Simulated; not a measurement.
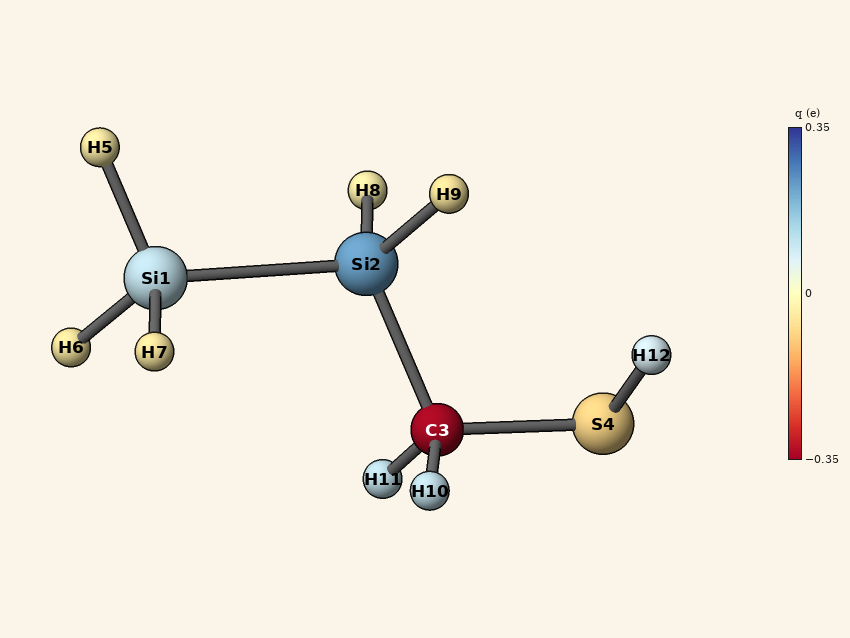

Atoms are coloured by their Mulliken charges. The computed structure is the end point of a PBE-D4/def2-SVP optimisation. No frequency run is at hand to confirm it as a minimum. Properties computed with RKS PBE-D4/def2-SVP.

### Which atom carries the highest charge (most positive or least negative)?

Si2 (0.22 e).

### And the lowest?

C3 (−0.33 e).

List the Mulliken charges.

```json
{"atom": "Si1", "value (e)": "0.10"}
{"atom": "Si2", "value (e)": "0.22"}
{"atom": "C3", "value (e)": "−0.33"}
{"atom": "S4", "value (e)": "−0.08"}
{"atom": "H5", "value (e)": "−0.03"}
{"atom": "H6", "value (e)": "−0.04"}
{"atom": "H7", "value (e)": "−0.04"}
{"atom": "H8", "value (e)": "−0.03"}
{"atom": "H9", "value (e)": "−0.04"}
{"atom": "H10", "value (e)": "0.10"}
{"atom": "H11", "value (e)": "0.10"}
{"atom": "H12", "value (e)": "0.07"}
```

Mulliken values depend strongly on the basis set and can even reverse the polarity of a bond.

Time and hardware: the run behind this (12 atoms in its input) took 4.4 s (wall time) on 4 threads of Intel Xeon Platinum 8581C. The command was `dft run in.yaml --threads 4 --pin off --events-out ev --progress --plain --max-ram 10444MiB`. The host was shared with other jobs. The program was a development build.
